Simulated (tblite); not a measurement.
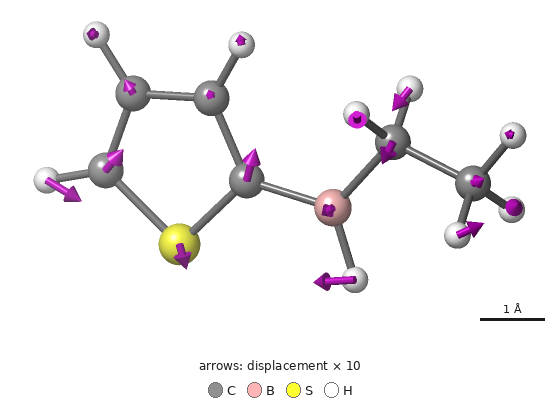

A relaxation of C$_{6}$H$_{9}$BS. The starting structure is drawn; purple arrows show the displacements, magnified 10 times. The two geometries are superimposed by the best rigid fit.

A ball-and-stick model, seen at a tilt.

Computed with GFN2-xTB geometry optimisation, gas phase (tblite 0.8.0). 

> Describe the change and its energy.

After 27 geometry steps the energy has fallen by 23.7 kJ/mol. An H atom moves most after the best rigid fit: 0.076 Å. Largest moves by element: H 0.076 Å, C 0.058 Å, S 0.043 Å, B 0.026 Å. Near-neighbour distances that change, for instance: C–S 1.676 → 1.750 Å, C–S 1.675 → 1.709 Å, C–C 1.394 → 1.364 Å, C–C 1.405 → 1.378 Å. Among the angles between lasting bonds that change: S–C–H 126.3° → 119.8°, B–C–S 125.8° → 120.8°, C–S–C 96.9° → 92.1°. Cost: 0.3 s on 1 thread of Arm Neoverse N1, with other jobs on the host.
